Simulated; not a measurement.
Run report: SiH₄BrClO, molecular dynamics (part 1 of 3)

System: SiH₄BrClO.
Method: RKS PBE0-D4/def2-SVP.

It belongs to a series of runs on one base structure; here: dynamics from the highest image of the converged band. Figures and captions count atoms from 1; the log counts them from 0 in places.

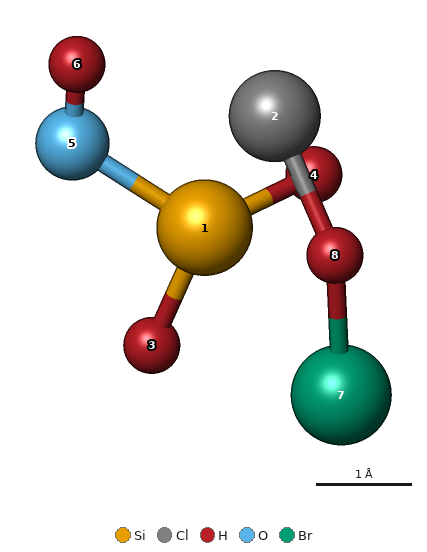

*The starting structure (ball-and-stick view, seen at a tilt; atoms are numbered from 1 in the order of the input).*

Bond lengths as drawn: Br–H 1.64 Å, Cl–H 1.60 Å, H–O 0.96 Å, H–Si 1.48 Å and O–Si 1.65 Å.

## Input
```yaml
crystal:
  periodic: [false, false, false]
  atoms:
    - { symbol: Si, position_ang: [0.130522, -0.384092, -0.079805] }
    - { symbol: Cl, position_ang: [-0.590179, -1.006538, 2.200098] }
    - { symbol: H, position_ang: [1.027195, -0.674043, -1.221487] }
    - { symbol: H, position_ang: [0.056264, 1.050042, 0.279165] }
    - { symbol: O, position_ang: [-1.235003, -1.12843, -0.636266] }
    - { symbol: H, position_ang: [-1.964041, -1.213188, -0.011425] }
    - { symbol: Br, position_ang: [2.359852, -0.879901, 1.310218] }
    - { symbol: H, position_ang: [1.00819, -1.030851, 2.217802] }
basis:
  gaussian: { orbitals: def2-SVP }
hamiltonian:
  xc: pbe0
  dispersion: d4
md:
  timestep: 0.5
  n_steps: 200
  ensemble: nve
  temperature: 300.0
  initial_velocities: maxwell_boltzmann
  seed: 5948
```

Run on 2 threads of AMD EPYC (Zen 3), 24 GiB of memory available, shared host.

Launched with:
```bash
dft run input.yaml --threads 2 --pin off --max-ram 3072MiB --backend cpu --events-out ev --progress --plain --runs-dir out
```

## What the program printed
```
Engine: dft, x86_64-unknown-linux-gnu
Functional definition: PBE0
  parameter a = 0.25
  parameter kappa = 0.804
  parameter beta = 0.06672455060314922
  exchange = (1 - a)*pbe_x(kappa = kappa, mu = beta*pi^2/3) + a*exact_x
  correlation = pbe_c(beta = beta)
1034 factors; integrals over basis functions are off by at most 5.7e-4 eV
mean field evaluation 1: about -92521.9159 eV, gradient 4.6e1 eV
mean field evaluation 2: about -92511.3107 eV, gradient 8.6e1 eV
mean field evaluation 4: about -92525.5825 eV, gradient 2.1e0 eV
mean field evaluation 8: about -92525.5997 eV, gradient 1.8e-1 eV
mean field evaluation 16: about -92525.5998 eV, gradient 2.3e-5 eV
mean field -92525.59980079 eV, -3400.2530765749 hartree, gradient 2.3e-5 eV, S^2 0.000000; 0 other end points of the search recorded, 0 dependent functions left out
the calculation of the forces begins
reference -92525.59982377 eV, -3400.2530774193 hartree; 39, 39 occupied and 63, 63 virtual orbitals, 1034 factors
md step     0: t =     0.00 fs  T =   300.0 K  F+E_penalty+E_count = -92525.77798891 eV  E_kin = 0.232668 eV  conserved = -92525.54532092 eV  (27 SCF iters)
these checks for a lower state are left out or cut short: starts, cluster_reference, orbital_swaps, neighbouring_geometries, increment
1034 factors; integrals over basis functions are off by at most 5.7e-4 eV
mean field -92525.59779038 eV, -3400.2530026938 hartree, gradient 5.5e-6 eV, S^2 0.000000; 0 other end points of the search recorded, 0 dependent functions left out
the calculation of the forces begins
reference -92525.59781336 eV, -3400.2530035381 hartree; 39, 39 occupied and 63, 63 virtual orbitals, 1034 factors
md step     1: t =     0.50 fs  T =   297.5 K  F+E_penalty+E_count = -92525.77605353 eV  E_kin = 0.230750 eV  conserved = -92525.54530343 eV  (30 SCF iters, 3 dispersion substeps)
[... from here on the SCF iterations and repeated set-up lines of each step are left out, up to the last step ...]
md step     2: t =     1.00 fs  T =   290.5 K  F+E_penalty+E_count = -92525.77058987 eV  E_kin = 0.225331 eV  conserved = -92525.54525868 eV  (30 SCF iters, 3 dispersion substeps)
md step     3: t =     1.50 fs  T =   279.9 K  F+E_penalty+E_count = -92525.76229698 eV  E_kin = 0.217094 eV  conserved = -92525.54520332 eV  (30 SCF iters, 3 dispersion substeps)
md step     4: t =     2.00 fs  T =   266.8 K  F+E_penalty+E_count = -92525.75204493 eV  E_kin = 0.206891 eV  conserved = -92525.54515396 eV  (30 SCF iters, 3 dispersion substeps)
md step     5: t =     2.50 fs  T =   252.1 K  F+E_penalty+E_count = -92525.74061258 eV  E_kin = 0.195492 eV  conserved = -92525.54512047 eV  (30 SCF iters, 3 dispersion substeps)
md step     6: t =     3.00 fs  T =   236.5 K  F+E_penalty+E_count = -92525.72852571 eV  E_kin = 0.183421 eV  conserved = -92525.54510444 eV  (30 SCF iters, 3 dispersion substeps)
md step     7: t =     3.50 fs  T =   220.4 K  F+E_penalty+E_count = -92525.71604150 eV  E_kin = 0.170944 eV  conserved = -92525.54509718 eV  (30 SCF iters, 3 dispersion substeps)
md step     8: t =     4.00 fs  T =   204.0 K  F+E_penalty+E_count = -92525.70328150 eV  E_kin = 0.158196 eV  conserved = -92525.54508522 eV  (30 SCF iters, 3 dispersion substeps)
md step     9: t =     4.50 fs  T =   187.5 K  F+E_penalty+E_count = -92525.69044369 eV  E_kin = 0.145387 eV  conserved = -92525.54505640 eV  (27 SCF iters, 3 dispersion substeps)
md step    10: t =     5.00 fs  T =   171.5 K  F+E_penalty+E_count = -92525.67798882 eV  E_kin = 0.132981 eV  conserved = -92525.54500770 eV  (24 SCF iters, 3 dispersion substeps)
md step    11: t =     5.50 fs  T =   157.0 K  F+E_penalty+E_count = -92525.66668340 eV  E_kin = 0.121734 eV  conserved = -92525.54494928 eV  (24 SCF iters, 3 dispersion substeps)
md step    12: t =     6.00 fs  T =   145.1 K  F+E_penalty+E_count = -92525.65743876 eV  E_kin = 0.112537 eV  conserved = -92525.54490131 eV  (24 SCF iters, 3 dispersion substeps)
md step    13: t =     6.50 fs  T =   136.8 K  F+E_penalty+E_count = -92525.65100021 eV  E_kin = 0.106117 eV  conserved = -92525.54488306 eV  (23 SCF iters, 3 dispersion substeps)
md step    14: t =     7.00 fs  T =   132.5 K  F+E_penalty+E_count = -92525.64765288 eV  E_kin = 0.102752 eV  conserved = -92525.54490066 eV  (25 SCF iters, 3 dispersion substeps)
md step    15: t =     7.50 fs  T =   131.8 K  F+E_penalty+E_count = -92525.64712779 eV  E_kin = 0.102185 eV  conserved = -92525.54494266 eV  (25 SCF iters, 3 dispersion substeps)
md step    16: t =     8.00 fs  T =   133.8 K  F+E_penalty+E_count = -92525.64877438 eV  E_kin = 0.103787 eV  conserved = -92525.54498697 eV  (25 SCF iters, 3 dispersion substeps)
md step    17: t =     8.50 fs  T =   137.8 K  F+E_penalty+E_count = -92525.65189740 eV  E_kin = 0.106883 eV  conserved = -92525.54501411 eV  (27 SCF iters, 3 dispersion substeps)
md step    18: t =     9.00 fs  T =   143.2 K  F+E_penalty+E_count = -92525.65606043 eV  E_kin = 0.111044 eV  conserved = -92525.54501608 eV  (27 SCF iters, 3 dispersion substeps)
md step    19: t =     9.50 fs  T =   149.8 K  F+E_penalty+E_count = -92525.66120691 eV  E_kin = 0.116207 eV  conserved = -92525.54499967 eV  (28 SCF iters, 3 dispersion substeps)
md step    20: t =    10.00 fs  T =   158.1 K  F+E_penalty+E_count = -92525.66756288 eV  E_kin = 0.122583 eV  conserved = -92525.54497998 eV  (27 SCF iters, 3 dispersion substeps)
md step    21: t =    10.50 fs  T =   168.2 K  F+E_penalty+E_count = -92525.67540614 eV  E_kin = 0.130433 eV  conserved = -92525.54497270 eV  (27 SCF iters, 3 dispersion substeps)
md step    22: t =    11.00 fs  T =   180.3 K  F+E_penalty+E_count = -92525.68482361 eV  E_kin = 0.139837 eV  conserved = -92525.54498677 eV  (26 SCF iters, 3 dispersion substeps)
md step    23: t =    11.50 fs  T =   194.1 K  F+E_penalty+E_count = -92525.69556648 eV  E_kin = 0.150545 eV  conserved = -92525.54502190 eV  (27 SCF iters, 3 dispersion substeps)
md step    24: t =    12.00 fs  T =   208.9 K  F+E_penalty+E_count = -92525.70705773 eV  E_kin = 0.161990 eV  conserved = -92525.54506779 eV  (25 SCF iters, 3 dispersion substeps)
md step    25: t =    12.50 fs  T =   223.6 K  F+E_penalty+E_count = -92525.71855451 eV  E_kin = 0.173446 eV  conserved = -92525.54510827 eV  (25 SCF iters, 3 dispersion substeps)
md step    26: t =    13.00 fs  T =   237.6 K  F+E_penalty+E_count = -92525.72940278 eV  E_kin = 0.184275 eV  conserved = -92525.54512816 eV  (26 SCF iters, 3 dispersion substeps)
md step    27: t =    13.50 fs  T =   250.3 K  F+E_penalty+E_count = -92525.73927447 eV  E_kin = 0.194154 eV  conserved = -92525.54512036 eV  (26 SCF iters, 3 dispersion substeps)
md step    28: t =    14.00 fs  T =   262.0 K  F+E_penalty+E_count = -92525.74826637 eV  E_kin = 0.203174 eV  conserved = -92525.54509251 eV  (26 SCF iters, 3 dispersion substeps)
md step    29: t =    14.50 fs  T =   273.0 K  F+E_penalty+E_count = -92525.75678160 eV  E_kin = 0.211718 eV  conserved = -92525.54506382 eV  (26 SCF iters, 3 dispersion substeps)
md step    30: t =    15.00 fs  T =   283.9 K  F+E_penalty+E_count = -92525.76523644 eV  E_kin = 0.220183 eV  conserved = -92525.54505333 eV  (27 SCF iters, 3 dispersion substeps)
md step    31: t =    15.50 fs  T =   294.9 K  F+E_penalty+E_count = -92525.77375909 eV  E_kin = 0.228689 eV  conserved = -92525.54507058 eV  (27 SCF iters, 3 dispersion substeps)
md step    32: t =    16.00 fs  T =   305.5 K  F+E_penalty+E_count = -92525.78206007 eV  E_kin = 0.236954 eV  conserved = -92525.54510620 eV  (27 SCF iters, 3 dispersion substeps)
md step    33: t =    16.50 fs  T =   315.2 K  F+E_penalty+E_count = -92525.78957057 eV  E_kin = 0.244431 eV  conserved = -92525.54513979 eV  (26 SCF iters, 3 dispersion substeps)
md step    34: t =    17.00 fs  T =   323.1 K  F+E_penalty+E_count = -92525.79575118 eV  E_kin = 0.250598 eV  conserved = -92525.54515296 eV  (26 SCF iters, 3 dispersion substeps)
md step    35: t =    17.50 fs  T =   329.1 K  F+E_penalty+E_count = -92525.80037972 eV  E_kin = 0.255241 eV  conserved = -92525.54513863 eV  (26 SCF iters, 3 dispersion substeps)
md step    36: t =    18.00 fs  T =   333.4 K  F+E_penalty+E_count = -92525.80366265 eV  E_kin = 0.258559 eV  conserved = -92525.54510363 eV  (26 SCF iters, 3 dispersion substeps)
md step    37: t =    18.50 fs  T =   336.6 K  F+E_penalty+E_count = -92525.80613219 eV  E_kin = 0.261069 eV  conserved = -92525.54506360 eV  (27 SCF iters, 3 dispersion substeps)
md step    38: t =    19.00 fs  T =   339.6 K  F+E_penalty+E_count = -92525.80840678 eV  E_kin = 0.263372 eV  conserved = -92525.54503435 eV  (27 SCF iters, 3 dispersion substeps)
md step    39: t =    19.50 fs  T =   342.9 K  F+E_penalty+E_count = -92525.81094104 eV  E_kin = 0.265915 eV  conserved = -92525.54502563 eV  (27 SCF iters, 3 dispersion substeps)
md step    40: t =    20.00 fs  T =   346.6 K  F+E_penalty+E_count = -92525.81387155 eV  E_kin = 0.268834 eV  conserved = -92525.54503718 eV  (27 SCF iters, 3 dispersion substeps)
md step    41: t =    20.50 fs  T =   350.7 K  F+E_penalty+E_count = -92525.81701845 eV  E_kin = 0.271959 eV  conserved = -92525.54505928 eV  (27 SCF iters, 3 dispersion substeps)
md step    42: t =    21.00 fs  T =   354.5 K  F+E_penalty+E_count = -92525.82003970 eV  E_kin = 0.274964 eV  conserved = -92525.54507613 eV  (27 SCF iters, 3 dispersion substeps)
md step    43: t =    21.50 fs  T =   357.9 K  F+E_penalty+E_count = -92525.82267802 eV  E_kin = 0.277605 eV  conserved = -92525.54507295 eV  (27 SCF iters, 3 dispersion substeps)
md step    44: t =    22.00 fs  T =   361.0 K  F+E_penalty+E_count = -92525.82498784 eV  E_kin = 0.279944 eV  conserved = -92525.54504427 eV  (27 SCF iters, 3 dispersion substeps)
md step    45: t =    22.50 fs  T =   364.1 K  F+E_penalty+E_count = -92525.82741539 eV  E_kin = 0.282416 eV  conserved = -92525.54499932 eV  (26 SCF iters, 3 dispersion substeps)
md step    46: t =    23.00 fs  T =   368.4 K  F+E_penalty+E_count = -92525.83065420 eV  E_kin = 0.285695 eV  conserved = -92525.54495919 eV  (27 SCF iters, 3 dispersion substeps)
md step    47: t =    23.50 fs  T =   374.4 K  F+E_penalty+E_count = -92525.83532043 eV  E_kin = 0.290375 eV  conserved = -92525.54494592 eV  (27 SCF iters, 3 dispersion substeps)
md step    48: t =    24.00 fs  T =   382.5 K  F+E_penalty+E_count = -92525.84161791 eV  E_kin = 0.296649 eV  conserved = -92525.54496882 eV  (26 SCF iters, 3 dispersion substeps)
md step    49: t =    24.50 fs  T =   392.2 K  F+E_penalty+E_count = -92525.84919905 eV  E_kin = 0.304181 eV  conserved = -92525.54501803 eV  (26 SCF iters, 3 dispersion substeps)
md step    50: t =    25.00 fs  T =   402.6 K  F+E_penalty+E_count = -92525.85731612 eV  E_kin = 0.312246 eV  conserved = -92525.54507016 eV  (26 SCF iters, 3 dispersion substeps)
md step    51: t =    25.50 fs  T =   412.7 K  F+E_penalty+E_count = -92525.86517664 eV  E_kin = 0.320074 eV  conserved = -92525.54510242 eV  (25 SCF iters, 3 dispersion substeps)
md step    52: t =    26.00 fs  T =   421.9 K  F+E_penalty+E_count = -92525.87229812 eV  E_kin = 0.327195 eV  conserved = -92525.54510286 eV  (26 SCF iters, 3 dispersion substeps)
md step    53: t =    26.50 fs  T =   430.2 K  F+E_penalty+E_count = -92525.87869155 eV  E_kin = 0.333617 eV  conserved = -92525.54507472 eV  (25 SCF iters, 3 dispersion substeps)
md step    54: t =    27.00 fs  T =   438.1 K  F+E_penalty+E_count = -92525.88481491 eV  E_kin = 0.339783 eV  conserved = -92525.54503186 eV  (27 SCF iters, 3 dispersion substeps)
md step    55: t =    27.50 fs  T =   446.6 K  F+E_penalty+E_count = -92525.89135689 eV  E_kin = 0.346365 eV  conserved = -92525.54499170 eV  (27 SCF iters, 3 dispersion substeps)
md step    56: t =    28.00 fs  T =   456.4 K  F+E_penalty+E_count = -92525.89896026 eV  E_kin = 0.353991 eV  conserved = -92525.54496902 eV  (27 SCF iters, 3 dispersion substeps)
md step    57: t =    28.50 fs  T =   468.1 K  F+E_penalty+E_count = -92525.90798986 eV  E_kin = 0.363019 eV  conserved = -92525.54497086 eV  (27 SCF iters, 3 dispersion substeps)
md step    58: t =    29.00 fs  T =   481.5 K  F+E_penalty+E_count = -92525.91842357 eV  E_kin = 0.373429 eV  conserved = -92525.54499484 eV  (27 SCF iters, 3 dispersion substeps)
md step    59: t =    29.50 fs  T =   496.2 K  F+E_penalty+E_count = -92525.92989939 eV  E_kin = 0.384871 eV  conserved = -92525.54502853 eV  (24 SCF iters, 3 dispersion substeps)
md step    60: t =    30.00 fs  T =   511.7 K  F+E_penalty+E_count = -92525.94190586 eV  E_kin = 0.396850 eV  conserved = -92525.54505635 eV  (24 SCF iters, 3 dispersion substeps)
md step    61: t =    30.50 fs  T =   527.3 K  F+E_penalty+E_count = -92525.95402573 eV  E_kin = 0.408959 eV  conserved = -92525.54506691 eV  (24 SCF iters, 3 dispersion substeps)
md step    62: t =    31.00 fs  T =   542.9 K  F+E_penalty+E_count = -92525.96610763 eV  E_kin = 0.421047 eV  conserved = -92525.54506025 eV  (27 SCF iters, 3 dispersion substeps)
md step    63: t =    31.50 fs  T =   558.6 K  F+E_penalty+E_count = -92525.97825961 eV  E_kin = 0.433211 eV  conserved = -92525.54504816 eV  (24 SCF iters, 3 dispersion substeps)
md step    64: t =    32.00 fs  T =   574.6 K  F+E_penalty+E_count = -92525.99066855 eV  E_kin = 0.445623 eV  conserved = -92525.54504526 eV  (23 SCF iters, 3 dispersion substeps)
md step    65: t =    32.50 fs  T =   591.0 K  F+E_penalty+E_count = -92526.00338144 eV  E_kin = 0.458324 eV  conserved = -92525.54505703 eV  (24 SCF iters, 3 dispersion substeps)
md step    66: t =    33.00 fs  T =   607.5 K  F+E_penalty+E_count = -92526.01622526 eV  E_kin = 0.471150 eV  conserved = -92525.54507488 eV  (23 SCF iters, 3 dispersion substeps)
md step    67: t =    33.50 fs  T =   623.9 K  F+E_penalty+E_count = -92526.02893720 eV  E_kin = 0.483855 eV  conserved = -92525.54508261 eV  (23 SCF iters, 3 dispersion substeps)
md step    68: t =    34.00 fs  T =   640.0 K  F+E_penalty+E_count = -92526.04140986 eV  E_kin = 0.496341 eV  conserved = -92525.54506862 eV  (24 SCF iters, 3 dispersion substeps)
md step    69: t =    34.50 fs  T =   656.1 K  F+E_penalty+E_count = -92526.05386806 eV  E_kin = 0.508834 eV  conserved = -92525.54503449 eV  (23 SCF iters, 3 dispersion substeps)
md step    70: t =    35.00 fs  T =   672.9 K  F+E_penalty+E_count = -92526.06684725 eV  E_kin = 0.521853 eV  conserved = -92525.54499425 eV  (23 SCF iters, 3 dispersion substeps)
md step    71: t =    35.50 fs  T =   691.1 K  F+E_penalty+E_count = -92526.08097702 eV  E_kin = 0.536010 eV  conserved = -92525.54496726 eV  (24 SCF iters, 3 dispersion substeps)
md step    72: t =    36.00 fs  T =   711.4 K  F+E_penalty+E_count = -92526.09668004 eV  E_kin = 0.551711 eV  conserved = -92525.54496901 eV  (23 SCF iters, 3 dispersion substeps)
md step    73: t =    36.50 fs  T =   733.6 K  F+E_penalty+E_count = -92526.11393003 eV  E_kin = 0.568926 eV  conserved = -92525.54500406 eV  (24 SCF iters, 3 dispersion substeps)
md step    74: t =    37.00 fs  T =   757.0 K  F+E_penalty+E_count = -92526.13217972 eV  E_kin = 0.587116 eV  conserved = -92525.54506329 eV  (27 SCF iters, 3 dispersion substeps)
md step    75: t =    37.50 fs  T =   780.6 K  F+E_penalty+E_count = -92526.15050396 eV  E_kin = 0.605378 eV  conserved = -92525.54512630 eV  (26 SCF iters, 3 dispersion substeps)
md step    76: t =    38.00 fs  T =   803.0 K  F+E_penalty+E_count = -92526.16792450 eV  E_kin = 0.622757 eV  conserved = -92525.54516740 eV  (27 SCF iters, 3 dispersion substeps)
md step    77: t =    38.50 fs  T =   823.5 K  F+E_penalty+E_count = -92526.18381041 eV  E_kin = 0.638644 eV  conserved = -92525.54516605 eV  (27 SCF iters, 3 dispersion substeps)
md step    78: t =    39.00 fs  T =   842.1 K  F+E_penalty+E_count = -92526.19818933 eV  E_kin = 0.653071 eV  conserved = -92525.54511843 eV  (27 SCF iters, 3 dispersion substeps)
md step    79: t =    39.50 fs  T =   859.7 K  F+E_penalty+E_count = -92526.21180095 eV  E_kin = 0.666759 eV  conserved = -92525.54504231 eV  (27 SCF iters, 3 dispersion substeps)
md step    80: t =    40.00 fs  T =   877.9 K  F+E_penalty+E_count = -92526.22581864 eV  E_kin = 0.680847 eV  conserved = -92525.54497150 eV  (27 SCF iters, 3 dispersion substeps)
md step    81: t =    40.50 fs  T =   897.9 K  F+E_penalty+E_count = -92526.24133199 eV  E_kin = 0.696393 eV  conserved = -92525.54493874 eV  (26 SCF iters, 3 dispersion substeps)
md step    82: t =    41.00 fs  T =   920.5 K  F+E_penalty+E_count = -92526.25884596 eV  E_kin = 0.713887 eV  conserved = -92525.54495898 eV  (26 SCF iters, 3 dispersion substeps)
md step    83: t =    41.50 fs  T =   945.2 K  F+E_penalty+E_count = -92526.27806267 eV  E_kin = 0.733043 eV  conserved = -92525.54501994 eV  (26 SCF iters, 3 dispersion substeps)
md step    84: t =    42.00 fs  T =   970.9 K  F+E_penalty+E_count = -92526.29806247 eV  E_kin = 0.752971 eV  conserved = -92525.54509177 eV  (28 SCF iters, 3 dispersion substeps)
md step    85: t =    42.50 fs  T =   996.2 K  F+E_penalty+E_count = -92526.31775690 eV  E_kin = 0.772613 eV  conserved = -92525.54514386 eV  (25 SCF iters, 3 dispersion substeps)
md step    86: t =    43.00 fs  T =  1020.2 K  F+E_penalty+E_count = -92526.33635755 eV  E_kin = 0.791198 eV  conserved = -92525.54515930 eV  (25 SCF iters, 3 dispersion substeps)
md step    87: t =    43.50 fs  T =  1042.5 K  F+E_penalty+E_count = -92526.35363889 eV  E_kin = 0.808500 eV  conserved = -92525.54513939 eV  (25 SCF iters, 3 dispersion substeps)
md step    88: t =    44.00 fs  T =  1063.5 K  F+E_penalty+E_count = -92526.36991997 eV  E_kin = 0.824821 eV  conserved = -92525.54509924 eV  (25 SCF iters, 3 dispersion substeps)
md step    89: t =    44.50 fs  T =  1084.1 K  F+E_penalty+E_count = -92526.38583126 eV  E_kin = 0.840773 eV  conserved = -92525.54505857 eV  (25 SCF iters, 3 dispersion substeps)
md step    90: t =    45.00 fs  T =  1105.0 K  F+E_penalty+E_count = -92526.40200645 eV  E_kin = 0.856974 eV  conserved = -92525.54503294 eV  (25 SCF iters, 3 dispersion substeps)
md step    91: t =    45.50 fs  T =  1126.7 K  F+E_penalty+E_count = -92526.41883658 eV  E_kin = 0.873808 eV  conserved = -92525.54502882 eV  (25 SCF iters, 3 dispersion substeps)
md step    92: t =    46.00 fs  T =  1149.3 K  F+E_penalty+E_count = -92526.43637312 eV  E_kin = 0.891332 eV  conserved = -92525.54504144 eV  (25 SCF iters, 3 dispersion substeps)
md step    93: t =    46.50 fs  T =  1172.5 K  F+E_penalty+E_count = -92526.45440169 eV  E_kin = 0.909343 eV  conserved = -92525.54505875 eV  (26 SCF iters, 3 dispersion substeps)
md step    94: t =    47.00 fs  T =  1196.0 K  F+E_penalty+E_count = -92526.47262924 eV  E_kin = 0.927561 eV  conserved = -92525.54506861 eV  (26 SCF iters, 3 dispersion substeps)
md step    95: t =    47.50 fs  T =  1219.5 K  F+E_penalty+E_count = -92526.49087309 eV  E_kin = 0.945807 eV  conserved = -92525.54506642 eV  (25 SCF iters, 3 dispersion substeps)
md step    96: t =    48.00 fs  T =  1243.1 K  F+E_penalty+E_count = -92526.50913198 eV  E_kin = 0.964073 eV  conserved = -92525.54505911 eV  (25 SCF iters, 3 dispersion substeps)
md step    97: t =    48.50 fs  T =  1266.7 K  F+E_penalty+E_count = -92526.52748516 eV  E_kin = 0.982425 eV  conserved = -92525.54506041 eV  (26 SCF iters, 3 dispersion substeps)
md step    98: t =    49.00 fs  T =  1290.4 K  F+E_penalty+E_count = -92526.54589177 eV  E_kin = 1.000813 eV  conserved = -92525.54507910 eV  (26 SCF iters, 3 dispersion substeps)
md step    99: t =    49.50 fs  T =  1313.8 K  F+E_penalty+E_count = -92526.56406134 eV  E_kin = 1.018951 eV  conserved = -92525.54511010 eV  (26 SCF iters, 3 dispersion substeps)
md step   100: t =    50.00 fs  T =  1336.3 K  F+E_penalty+E_count = -92526.58153446 eV  E_kin = 1.036400 eV  conserved = -92525.54513459 eV  (25 SCF iters, 3 dispersion substeps)
md step   101: t =    50.50 fs  T =  1357.5 K  F+E_penalty+E_count = -92526.59796018 eV  E_kin = 1.052827 eV  conserved = -92525.54513295 eV  (25 SCF iters, 3 dispersion substeps)
```

The PBE0-D4/def2-SVP dynamics run behind this (8 atoms in its input) took 6.9 min on 2 threads of AMD EPYC 7B13 (Zen 3). The machine was shared, so the time is rough. The program was a development build.
